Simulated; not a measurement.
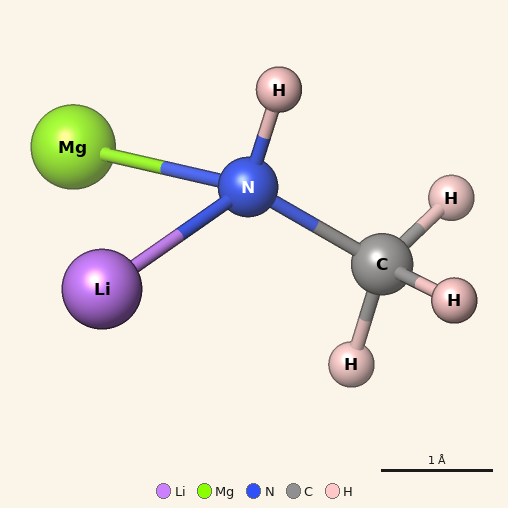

Atoms fade into the background with distance from the viewer. Computed geometry: PBE0-D4/def2-TZVP optimisation. No frequency run is at hand to confirm it as a minimum. Masses are those of the most abundant isotopes; constants are for the rigid equilibrium geometry.

Classify the rotor and give the rotational constants (GHz).

Answer. An asymmetric top (C1): A = 12.1, B = 4.69, C = 3.74 GHz. Ray's parameter κ is −0.77, nearer the prolate limit.

The PBE0-D4/def2-TZVP run behind this (8 atoms in its input) needed 16 s of wall time on 2 threads of Arm Neoverse V2. The host was shared, and the program was a development build.
